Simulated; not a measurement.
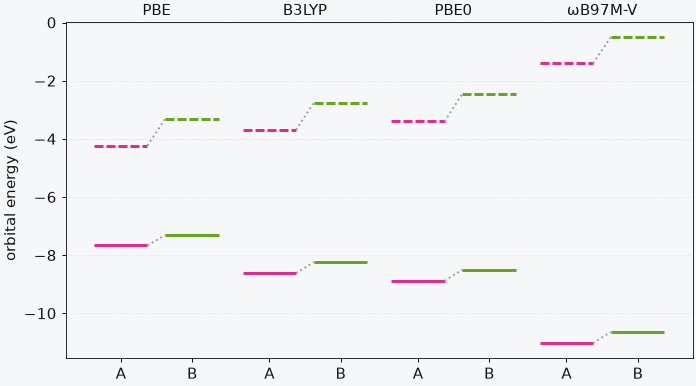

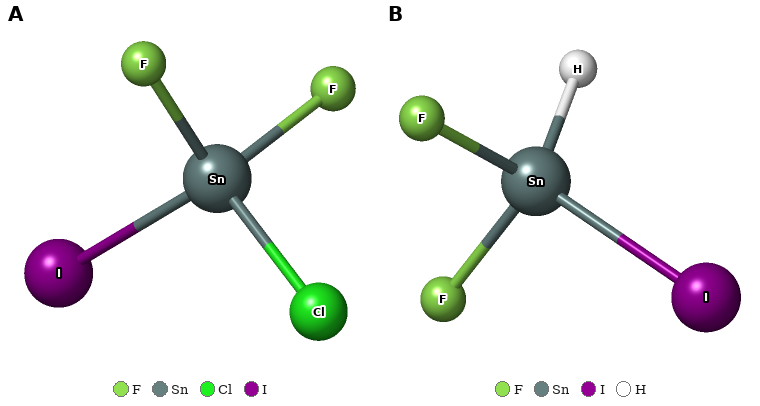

One change: A, SnIClF₂ (SMILES [F][Sn]([F])([Cl])[I]), becomes B, SnHIF₂ (SMILES [F][SnH]([F])[I]). Cl on Sn is replaced by H. HOMO (solid) and LUMO (dashed) computed in def2-TZVPP at PBE0-D4/def2-TZVP geometries, both minima by their frequencies, gas phase.

Question: What does the change do to HOMO and LUMO?

Answer: PBE: the HOMO rises by 0.36 eV, the LUMO rises by 0.92 eV, and the separation goes from 3.43 to 4.00 eV. B3LYP: the HOMO rises by 0.37 eV, the LUMO rises by 0.93 eV, and the separation goes from 4.93 to 5.48 eV. PBE0: the HOMO rises by 0.38 eV, the LUMO rises by 0.95 eV, and the separation goes from 5.48 to 6.05 eV. ωB97M-V: the HOMO rises by 0.39 eV, the LUMO rises by 0.91 eV, and the separation goes from 9.62 to 10.14 eV.

Question: Do the functionals agree on the effect?

Answer: They agree on the direction for both levels; the HOMO shift lies between 0.36 and 0.39 eV and the LUMO shift between 0.91 and 0.95 eV, while the separations themselves differ by up to 6.2 eV between functionals.

Known limits of this run: core potentials past krypton; spin-orbit coupling is left out, and with Sn and I it can shift these values.
